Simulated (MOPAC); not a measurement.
# C3H6O3 (methoxymethyl formate) at PM6-D3, part 2 of 2

MOPAC 23.2.5. Earlier steps stand in the parts before.

## 3. The doublet cation: a geometry optimisation at PM6-D3

The input, calc.mop:

```
PM6-D3 UHF DISP CYCLES=300 CHARGE=1 GNORM=0.05 DOUBLET AUX(PRECISION=6) T=10M THREADS=1
optimise of C3H6O3

C -0.597416 1 -1.542106 1 -0.072900 1
O 0.563261 1 -0.970899 1 -0.723676 1
C 1.197376 1 0.072636 1 -0.035436 1
O 0.613013 1 1.335000 1 -0.487100 1
C -0.501075 1 1.847547 1 0.110352 1
O -1.061388 1 1.300567 1 1.030885 1
H -1.006263 1 -2.198565 1 -0.850121 1
H -1.315968 1 -0.761566 1 0.204794 1
H -0.281944 1 -2.114827 1 0.803556 1
H 2.211754 1 0.127489 1 -0.472638 1
H 1.131081 1 0.006180 1 1.059757 1
H -0.740247 1 2.788161 1 -0.392313 1
```

The run is started by

```console
$ mopac calc.mop
```

calc.out:

```text
MOPAC v23.2.5
PM6-D3 CALCULATION RESULTS

 *  PM6-D3     - CORRECT DISPERSION USING D3 METHOD
 *  DOUBLET    - SPIN STATE DEFINED AS A DOUBLET
 *  UHF        - UNRESTRICTED HARTREE-FOCK CALCULATION
 *
 *
 *
 *                 CHARGE ON SYSTEM = +1
 *
 *
 *
 *  THREADS=1  - MULTI-THREADING NOT USED
 *  CYCLES=    - DO A MAXIMUM OF 300 STEPS
 *  GNORM      - EXIT WHEN GRADIENT NORM DROPS BELOW 0.050
 *  AUX        - OUTPUT AUXILIARY INFORMATION
 *  DISP       - PRINT DISPERSION AND HYDROGEN BOND ENERGIES
PM6-D3 UHF DISP CYCLES=300 CHARGE=1 GNORM=0.05 DOUBLET AUX(PRECISION=6) T=10M THREADS=1
 optimise of C3H6O3

   ATOM   CHEMICAL          X               Y               Z
  NUMBER   SYMBOL      (ANGSTROMS)     (ANGSTROMS)     (ANGSTROMS)

     1       C         -0.59741600  *  -1.54210600  *  -0.07290000  *
     2       O          0.56326100  *  -0.97089900  *  -0.72367600  *
     3       C          1.19737600  *   0.07263600  *  -0.03543600  *
     4       O          0.61301300  *   1.33500000  *  -0.48710000  *
     5       C         -0.50107500  *   1.84754700  *   0.11035200  *
     6       O         -1.06138800  *   1.30056700  *   1.03088500  *
     7       H         -1.00626300  *  -2.19856500  *  -0.85012100  *
     8       H         -1.31596800  *  -0.76156600  *   0.20479400  *
     9       H         -0.28194400  *  -2.11482700  *   0.80355600  *
    10       H          2.21175400  *   0.12748900  *  -0.47263800  *
    11       H          1.13108100  *   0.00618000  *   1.05975700  *
    12       H         -0.74024700  *   2.78816100  *  -0.39231300  *

          CARTESIAN COORDINATES

    NO.       ATOM           X           Y           Z

     1         C         -0.5974     -1.5421     -0.0729
     2         O          0.5633     -0.9709     -0.7237
     3         C          1.1974      0.0726     -0.0354
     4         O          0.6130      1.3350     -0.4871
     5         C         -0.5011      1.8475      0.1104
     6         O         -1.0614      1.3006      1.0309
     7         H         -1.0063     -2.1986     -0.8501
     8         H         -1.3160     -0.7616      0.2048
     9         H         -0.2819     -2.1148      0.8036
    10         H          2.2118      0.1275     -0.4726
    11         H          1.1311      0.0062      1.0598
    12         H         -0.7402      2.7882     -0.3923

           Empirical Formula: C3 H6 O3  =    12 atoms

      MOLECULAR POINT GROUP   :   C1

 DOUBLET STATE CALCULATION

          UHF CALCULATION, NO. OF ALPHA ELECTRONS =   18
                           NO. OF BETA  ELECTRONS =   17

          Geometry optimization using EF

          DIAGONAL MATRIX USED AS START HESSIAN

 CYCLE:     1 TIME:   0.016 TIME LEFT: 10.00M  GRAD.:   122.488 HEAT:  103.3647
 CYCLE:     2 TIME:   0.008 TIME LEFT: 10.00M  GRAD.:   100.523 HEAT:  97.63718
 CYCLE:     3 TIME:   0.016 TIME LEFT: 10.00M  GRAD.:    39.595 HEAT:  96.28312
 CYCLE:     4 TIME:   0.000 TIME LEFT: 10.00M  GRAD.:    22.479 HEAT:  95.62084
 CYCLE:     5 TIME:   0.008 TIME LEFT: 10.00M  GRAD.:    23.025 HEAT:  95.31397
 CYCLE:     6 TIME:   0.008 TIME LEFT: 10.00M  GRAD.:    12.736 HEAT:  95.05825
 CYCLE:     7 TIME:   0.000 TIME LEFT: 10.00M  GRAD.:    12.504 HEAT:  95.01633
 CYCLE:     8 TIME:   0.008 TIME LEFT: 10.00M  GRAD.:     9.939 HEAT:  94.96982
 CYCLE:     9 TIME:   0.000 TIME LEFT: 10.00M  GRAD.:    11.619 HEAT:  94.95749
 CYCLE:    10 TIME:   0.008 TIME LEFT: 10.00M  GRAD.:     6.115 HEAT:  94.89549
[... 128 lines of further cycles ...]
 CYCLE:   139 TIME:   0.008 TIME LEFT:  9.99M  GRAD.:     0.640 HEAT:  89.32389
 CYCLE:   140 TIME:   0.000 TIME LEFT:  9.99M  GRAD.:     0.200 HEAT:  89.32350
 CYCLE:   141 TIME:   0.008 TIME LEFT:  9.99M  GRAD.:     0.719 HEAT:  89.32400
 CYCLE:   142 TIME:   0.000 TIME LEFT:  9.99M  GRAD.:     0.177 HEAT:  89.32346
 CYCLE:   143 TIME:   0.008 TIME LEFT:  9.99M  GRAD.:     1.149 HEAT:  89.32488
 CYCLE:   144 TIME:   0.008 TIME LEFT:  9.99M  GRAD.:     0.066 HEAT:  89.32345
 CYCLE:   145 TIME:   0.000 TIME LEFT:  9.99M  GRAD.:     0.059 HEAT:  89.32345
 CYCLE:   146 TIME:   0.008 TIME LEFT:  9.99M  GRAD.:     0.120 HEAT:  89.32344
 CYCLE:   147 TIME:   0.008 TIME LEFT:  9.99M  GRAD.:     0.054 HEAT:  89.32344
 CYCLE:   148 TIME:   0.000 TIME LEFT:  9.99M  GRAD.:     0.034 HEAT:  89.32343

     GRADIENT =  0.03360 IS LESS THAN CUTOFF =  0.05000

 -------------------------------------------------------------------------------
 PM6-D3 UHF DISP CYCLES=300 CHARGE=1 GNORM=0.05 DOUBLET AUX(PRECISION=6) T=10M THREADS=1
 optimise of C3H6O3

     GEOMETRY OPTIMISED USING EIGENVECTOR FOLLOWING (EF).
     SCF FIELD WAS ACHIEVED

                              PM6-D3 CALCULATION

          FINAL HEAT OF FORMATION =         89.32343 KCAL/MOL =     373.72924 KJ/MOL

          TOTAL ENERGY            =     -30301.97619 KCAL/MOL = ELECTRONIC ENERGY + CORE-CORE REPULSION
          ENERGY OF ATOMS         =      30393.89255 KCAL/MOL
                              SUM =         91.91636 KCAL/MOL
          DISPERSION ENERGY       =         -2.41004 KCAL/MOL
          H-BOND ENERGY           =         -0.18288 KCAL/MOL
                              SUM =         89.32343 KCAL/MOL = FINAL HEAT OF FORMATION

          TOTAL ENERGY            =      -1314.01805 EV
          ELECTRONIC ENERGY       =      -4571.87909 EV
          CORE-CORE REPULSION     =       3257.86103 EV
          COSMO AREA              =        121.76 SQUARE ANGSTROMS
          COSMO VOLUME            =        108.87 CUBIC ANGSTROMS

          GRADIENT NORM           =          0.03360          =       0.00970 PER ATOM
          IONIZATION POTENTIAL    =         16.227375 EV
          ALPHA SOMO LUMO (EV)    =        -16.227 -5.660
          BETA  SOMO LUMO (EV)    =        -16.256 -8.408
          NO. OF ALPHA ELECTRONS  =         18
          NO. OF BETA  ELECTRONS  =         17
          MOLECULAR WEIGHT        =         90.0786         POINT GROUP:  C1

          MOLECULAR DIMENSIONS (Angstroms)

            Atom       Atom       Distance
            H    12    H     9     4.96930
            H    10    H     8     3.68466
            H    11    H     7     2.69238

          SCF CALCULATIONS        =        173

          WALL-CLOCK TIME         =      0.867 SECONDS
          COMPUTATION TIME        =      0.713 SECONDS

   ATOM   CHEMICAL          X               Y               Z
  NUMBER   SYMBOL      (ANGSTROMS)     (ANGSTROMS)     (ANGSTROMS)

     1       C         -0.56745733  *  -1.56166798  *  -0.43414954  *
     2       O          0.67202272  *  -1.21876515  *   0.11907537  *
     3       C          1.14445266  *   0.17428231  *  -0.00426917  *
     4       O          0.23462701  *   0.96378212  *  -0.66542352  *
     5       C         -0.61170038  *   1.88725898  *   0.07697880  *
     6       O         -0.59902950  *   1.83541522  *   1.25980479  *
     7       H         -1.11161401  *  -0.75992930  *  -0.96164492  *
     8       H         -1.15654473  *  -2.00074798  *   0.41652084  *
     9       H         -0.34981953  *  -2.43463346  *  -1.10898735  *
    10       H          2.05781638  *   0.04714153  *  -0.64751476  *
    11       H          1.35883627  *   0.44958066  *   1.06263683  *
    12       H         -1.10699310  *   2.46062380  *  -0.71258874  *

                             CARTESIAN COORDINATES

   1    C       -0.567457327    -1.561667979    -0.434149540
   2    O        0.672022716    -1.218765152     0.119075365
   3    C        1.144452663     0.174282306    -0.004269167
   4    O        0.234627011     0.963782120    -0.665423525
   5    C       -0.611700379     1.887258985     0.076978799
   6    O       -0.599029495     1.835415221     1.259804793
   7    H       -1.111614014    -0.759929304    -0.961644923
   8    H       -1.156544732    -2.000747979     0.416520841
   9    H       -0.349819529    -2.434633465    -1.108987346
  10    H        2.057816381     0.047141530    -0.647514756
  11    H        1.358836271     0.449580658     1.062636829
  12    H       -1.106993102     2.460623801    -0.712588736

           Empirical Formula: C3 H6 O3  =    12 atoms

      MOLECULAR POINT GROUP   :   C1

          ALPHA EIGENVALUES
 -40.20205 -38.00835 -35.84323 -32.47907 -30.49686 -27.80530 -24.74751 -24.19047
 -23.55137 -22.63229 -21.37155 -20.44230 -20.11973 -19.25708 -18.77200 -18.03793
 -17.27050 -16.22737  -5.65966  -4.41384  -4.10688  -3.12558  -2.00854  -1.15179
  -1.04112  -0.93169  -0.77527  -0.56200  -0.17674   0.07956

           BETA EIGENVALUES
 -38.02737 -36.96271 -35.67648 -32.09147 -29.96979 -27.55052 -23.89104 -23.74928
 -22.83018 -21.30505 -20.93824 -20.39617 -19.70689 -18.86847 -18.31639 -17.11945
 -16.25553  -8.40837  -4.94256  -4.32052  -4.09966  -2.57313  -1.98065  -1.12673
  -0.87812  -0.84469  -0.69312  -0.45451  -0.13553   0.08316

              NET ATOMIC CHARGES AND DIPOLE CONTRIBUTIONS

  ATOM NO.   TYPE          CHARGE      No. of ELECS.   s-Pop       p-Pop
    1          C          -0.330987        4.3310     1.13312     3.19787
    2          O           0.136752        5.8632     1.88399     3.97926
    3          C           0.076438        3.9236     1.15405     2.76951
    4          O          -0.465459        6.4655     1.85055     4.61491
    5          C           0.493037        3.5070     1.16727     2.33969
    6          O          -0.324327        6.3243     1.84754     4.47678
    7          H           0.220504        0.7795     0.77950
    8          H           0.259628        0.7404     0.74037
    9          H           0.260208        0.7398     0.73979
   10          H           0.236550        0.7635     0.76345
   11          H           0.224208        0.7758     0.77579
   12          H           0.213448        0.7866     0.78655
 DIPOLE           X         Y         Z       TOTAL
 POINT-CHG.     0.110    -3.629    -2.005     4.147
 HYBRID         0.081    -0.105     0.227     0.263
 SUM            0.191    -3.734    -1.778     4.140

          ATOMIC ORBITAL ELECTRON POPULATIONS

     Atom    s        px        py        pz
    1  C   1.13312   0.90031   1.16281   1.13475
    2  O   1.88399   1.29693   1.40050   1.28183
    3  C   1.15405   0.93605   0.73842   1.09504
    4  O   1.85055   1.51810   1.54673   1.55008
    5  C   1.16727   0.72507   0.74563   0.86899
    6  O   1.84754   1.58034   1.61193   1.28451
    7  H   0.77950
    8  H   0.74037
    9  H   0.73979
   10  H   0.76345
   11  H   0.77579
   12  H   0.78655

                    (SZ)    =    0.500000
                    (S**2)  =    0.773261

          ATOMIC ORBITAL SPIN POPULATIONS

    Atom   Total    s     px     py     pz
         Atomic
    1  C -0.0364 -0.011 -0.041 -0.016  0.031
    2  O  0.9183  0.019  0.197  0.116  0.586
    3  C -0.0626 -0.007 -0.022 -0.052  0.019
    4  O -0.0277 -0.001 -0.007 -0.017 -0.003
    5  C  0.0041 -0.000  0.001  0.003  0.000
    6  O  0.0016  0.000 -0.002  0.003  0.000
    7  H  0.0008  0.001
    8  H  0.0634  0.063
    9  H  0.0598  0.060
   10  H  0.0410  0.041
   11  H  0.0370  0.037
   12  H  0.0007  0.001

 *                    *
 * JOB ENDED NORMALLY *
 *                    *

 TOTAL JOB TIME:             0.88 SECONDS

 == MOPAC DONE ==
```

Run time: 0.91 s. Hardware: 1 thread of AMD EPYC 7R43 (Zen 3), shared host.

The path in brief:

| step | energy from the first frame kept (eV) | largest force (eV/Å) |
| --- | --- | --- |
| 0 | 0.0000 | 3.0866 |
| 6 | -0.3620 | 0.2567 |
| 12 | -0.3758 | 0.1952 |
| 18 | -0.4123 | 0.2054 |
| 24 | -0.4565 | 0.1065 |
| 30 | -0.4894 | 0.4130 |
| 36 | -0.5308 | 0.0953 |
| 42 | -0.5444 | 0.1996 |
| 48 | -0.5582 | 0.0941 |
| 54 | -0.5608 | 0.0333 |
| 60 | -0.5721 | 0.1831 |
| 66 | -0.5771 | 0.1669 |
| 72 | -0.5858 | 0.1428 |
| 78 | -0.6003 | 0.1667 |
| 84 | -0.6053 | 0.0734 |
| 90 | -0.6067 | 0.0563 |
| 96 | -0.6076 | 0.1074 |
| 102 | -0.6083 | 0.0172 |
| 108 | -0.6085 | 0.0499 |
| 114 | -0.6088 | 0.0297 |
| 120 | -0.6088 | 0.0113 |
| 126 | -0.6088 | 0.0372 |
| 132 | -0.6089 | 0.0170 |
| 138 | -0.6089 | 0.0173 |
| 144 | -0.6089 | 0.0014 |
| 147 | -0.6089 | 0.0007 |

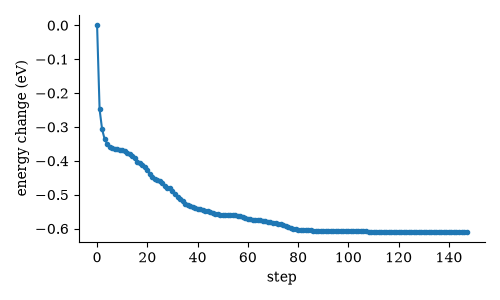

Energy along the run.

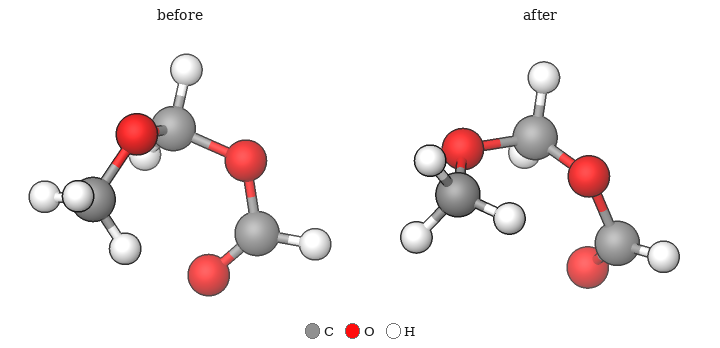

Before and after, at one scale.

After the run. Bond lengths: C1–O2 1.400 Å, O2–C3 1.476 Å, C3–O4 1.374 Å, O4–C5 1.456 Å, C5–O6 1.184 Å, C1–H7 1.103 Å, C1–H8 1.124 Å, C1–H9 1.125 Å, C3–H10 1.124 Å, C3–H11 1.123 Å, C5–H12 1.094 Å. Some angles: C1–O2–C3 118.8°, O2–C3–O4 111.7°, C3–O4–C5 120.3°, O4–C5–O6 118.4°, O2–C1–H7 116.6°, O2–C1–H8 105.1°, O2–C1–H9 104.8°, O2–C3–H10 101.6°, O2–C3–H11 102.3°, O4–C3–H10 109.1°.

## 4. Summary of results

The summary covers parts 1 to 2.

At PM6-D3:

| quantity | value |
| --- | --- |
| run 1, PM6-D3: total energy at the end | -48.63946 Eh |
| run 1, PM6-D3: dipole moment | 0.59 D |
| run 1, PM6-D3: HOMO energy | -10.74 eV |
| run 1, PM6-D3: LUMO energy | 0.29 eV |
| run 1, PM6-D3: HOMO–LUMO gap | 11.03 eV |
| run 1, PM6-D3: dispersion energy | -11.39 kJ/mol |
| run 1, PM6-D3: heat of formation | -130.8 kcal/mol |
| doublet cation: total energy at the end | -48.28927 Eh |
| doublet cation: HOMO energy (over α and β) | -16.23 eV |
| doublet cation: LUMO energy (over α and β) | -8.41 eV |
| doublet cation: dispersion energy | -10.08 kJ/mol |
| doublet cation: heat of formation | 89.3 kcal/mol |
| doublet cation: ⟨S²⟩ | 0.773 |
| adiabatic ionisation energy (to the doublet cation, no zero-point term) | 9.544 eV |

What this shows: The adiabatic ionisation energy (to the doublet cation, no zero-point term) is 9.54 eV (921 kJ/mol). The optimisation (run 1, PM6-D3) took 71 steps and changed the energy by -0.308 eV. The optimisation (doublet cation) took 147 steps and changed the energy by -0.609 eV.
